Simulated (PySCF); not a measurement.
## C3H7NSi: one change and its effect

System: C3H7NSi.
Method of run 1: TDDFT PBE0/6-31G*, vertical, gas phase, core orbitals frozen in the response (PySCF 2.14.0).

The geometry comes from this level: PBE0-D3(BJ)/def2-SVP. Text and figures count atoms from 1; the logs count them from 0 in places.

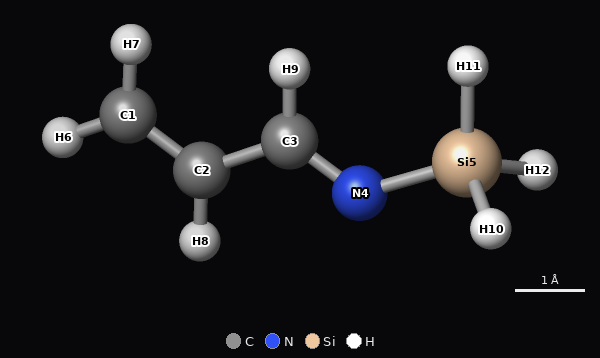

The input geometry (ball-and-stick view, seen at a tilt; atoms are numbered from 1 in the order of the input).

**Input, run 1**
```
{"job": {"kind": "uv", "xc": "PBE0", "basis": "6-31G*"}, "charge": 0, "multiplicity": 1}
C     -2.463392     0.839683     0.448685
C     -1.615129    -0.068057    -0.049784
C     -0.163644     0.081200     0.050469
N      0.646146    -0.777140    -0.420999
Si     2.388390    -0.661743    -0.349264
H     -3.546599     0.721091     0.369410
H     -2.094940     1.737592     0.956276
H     -1.967914    -0.969972    -0.559911
H      0.168696     1.008193     0.573488
H      2.915998    -1.871207     0.346678
H      2.858253     0.569151     0.375441
H      2.917695    -0.639284    -1.744205
```

The first line tells a small driver script what to run in PySCF; the rest is the geometry in Å.

Launched with:
```bash
OMP_NUM_THREADS=1 python <driver script> task.json out
```

Hardware: 1 CPU thread, shared host.

**Output (run 1)**
```
coarse grid: 10288 points
cycle   1  E = -462.3903015717  dE =  3.440e-01  |g| = 4.082e-01  |ddm| = 3.175e+00
cycle   2  E = -462.3208830471  dE =  6.942e-02  |g| = 6.818e-01  |ddm| = 1.109e+00
cycle   3  E = -462.4293030412  dE = -1.084e-01  |g| = 1.126e-01  |ddm| = 7.722e-01
cycle   4  E = -462.4325392278  dE = -3.236e-03  |g| = 2.642e-02  |ddm| = 1.344e-01
cycle   5  E = -462.4327249602  dE = -1.857e-04  |g| = 8.367e-03  |ddm| = 3.695e-02
cycle   6  E = -462.4327431986  dE = -1.824e-05  |g| = 2.140e-03  |ddm| = 9.049e-03
cycle   7  E = -462.4327444266  dE = -1.228e-06  |g| = 3.421e-04  |ddm| = 2.186e-03
final grid: 94152 points
cycle   8  E = -462.3820143071  dE = -1.500e-05  |g| = 5.592e-03  |ddm| = 1.620e-02
cycle   9  E = -462.3820130662  dE =  1.241e-06  |g| = 6.166e-03  |ddm| = 1.290e-02
cycle  10  E = -462.3820228585  dE = -9.792e-06  |g| = 1.134e-03  |ddm| = 6.952e-03
cycle  11  E = -462.3820231772  dE = -3.187e-07  |g| = 1.782e-04  |ddm| = 1.229e-03
cycle  12  E = -462.3820231848  dE = -7.650e-09  |g| = 3.830e-05  |ddm| = 1.967e-04
cycle  13  E = -462.3820231851  dE = -3.179e-10  |g| = 2.114e-05  |ddm| = 5.828e-05
converged SCF energy = -462.3820231851

Static polarisability (au): isotropic 64.733, principal 34.881 52.592 106.725

Singlet excitations
state   eV       nm        f      main configurations
  1   3.8134    325.1   0.00040   H->L 0.98
  2   6.0087    206.3   0.73396   H-1->L 0.96
  3   6.7015    185.0   0.06175   H->L+1 0.98
  4   6.9200    179.2   0.00619   H-3->L 0.90
  5   7.1948    172.3   0.00881   H-2->L 0.91
  6   7.2535    170.9   0.00005   H->L+2 0.93
  7   7.5621    164.0   0.00069   H-1->L+1 0.95
  8   7.6510    162.0   0.00034   H-5->L 0.88
  9   8.1269    152.6   0.00187   H->L+4 0.94
 10   8.1771    151.6   0.05678   H->L+3 0.48, H-4->L 0.32, H-1->L+2 0.15

Triplet excitations (Tamm-Dancoff, eV): 3.2627 3.3753 5.3384 6.2933
```

The input of run 2 differs as follows (lines with − go, lines with + come):
```diff
-"basis": "6-31G*"
+"basis": "def2-SVP"
```

How does run 2 compare with run 1?

The total energy of run 2 is 121.6 kcal/mol higher, which measures the change of settings and not a stability. The HOMO goes from −6.98 to −7.09 eV. The LUMO goes from −1.38 to −1.60 eV. The dipole moment goes from 2.00 to 1.94 D. The lowest excitation goes from 3.81 to 3.71 eV. The strongest computed line goes from 6.01 to 5.95 eV (the strongest in each run, whichever transition that is). The number of SCF iterations is the same. The basis functions go from 88 to 109.

**Output (run 2)**
```
coarse grid: 10288 points
cycle   1  E = -462.0909291615  dE =  3.078e-01  |g| = 3.955e-01  |ddm| = 3.491e+00
cycle   2  E = -462.0174217167  dE =  7.351e-02  |g| = 6.866e-01  |ddm| = 1.276e+00
cycle   3  E = -462.1275821260  dE = -1.102e-01  |g| = 1.020e-01  |ddm| = 8.897e-01
cycle   4  E = -462.1302183228  dE = -2.636e-03  |g| = 2.836e-02  |ddm| = 1.304e-01
cycle   5  E = -462.1304345681  dE = -2.162e-04  |g| = 8.792e-03  |ddm| = 4.037e-02
cycle   6  E = -462.1304543799  dE = -1.981e-05  |g| = 2.349e-03  |ddm| = 9.973e-03
cycle   7  E = -462.1304558848  dE = -1.505e-06  |g| = 3.140e-04  |ddm| = 2.535e-03
final grid: 94152 points
cycle   8  E = -462.1882253498  dE = -1.262e-05  |g| = 5.128e-03  |ddm| = 1.920e-02
cycle   9  E = -462.1882236822  dE =  1.668e-06  |g| = 5.859e-03  |ddm| = 1.234e-02
cycle  10  E = -462.1882323641  dE = -8.682e-06  |g| = 1.235e-03  |ddm| = 7.157e-03
cycle  11  E = -462.1882327436  dE = -3.795e-07  |g| = 1.482e-04  |ddm| = 1.408e-03
cycle  12  E = -462.1882327491  dE = -5.507e-09  |g| = 3.301e-05  |ddm| = 2.059e-04
cycle  13  E = -462.1882327494  dE = -2.447e-10  |g| = 1.773e-05  |ddm| = 5.546e-05
converged SCF energy = -462.1882327494

Static polarisability (au): isotropic 69.617, principal 41.236 56.206 111.409

Singlet excitations
state   eV       nm        f      main configurations
  1   3.7121    334.0   0.00026   H->L 0.98
  2   5.9505    208.4   0.74982   H-1->L 0.95
  3   6.7569    183.5   0.00637   H-3->L 0.91
  4   6.8708    180.5   0.05901   H->L+1 0.94
  5   7.0584    175.7   0.00050   H->L+2 0.89
  6   7.0645    175.5   0.00693   H-2->L 0.83
  7   7.4850    165.6   0.00029   H-4->L 0.90
  8   7.7909    159.1   0.00050   H-1->L+1 0.94
  9   8.0367    154.3   0.00129   H->L+5 0.93
 10   8.0652    153.7   0.03398   H-5->L 0.46, H-1->L+2 0.28, H->L+3 0.18

Triplet excitations (Tamm-Dancoff, eV): 3.1599 3.3709 5.3114 6.4604
```

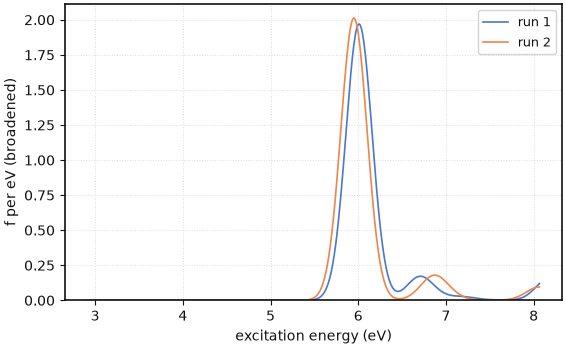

Absorption of the two runs from their computed states, each broadened by a Gaussian of 0.35 eV full width; the range ends where the shorter list of states ends.

**The two runs side by side**

| quantity | run 1 | run 2 |
| --- | --- | --- |
| outcome | converged | converged |
| total energy (hartree) | −462.382023 | −462.188233 |
| HOMO (eV) | −6.98 | −7.09 |
| LUMO (eV) | −1.38 | −1.60 |
| dipole moment (D) | 2.00 | 1.94 |
| lowest excitation (eV) | 3.81 | 3.71 |
| SCF iterations | 13 | 13 |
| strongest computed line (eV) | 6.01 | 5.95 |
| basis functions | 88 | 109 |
| wall time (shared host) | 11 s | 15 s |

Hardware for the timed runs behind this: one thread of Arm Neoverse N1. The machines were shared with other jobs.
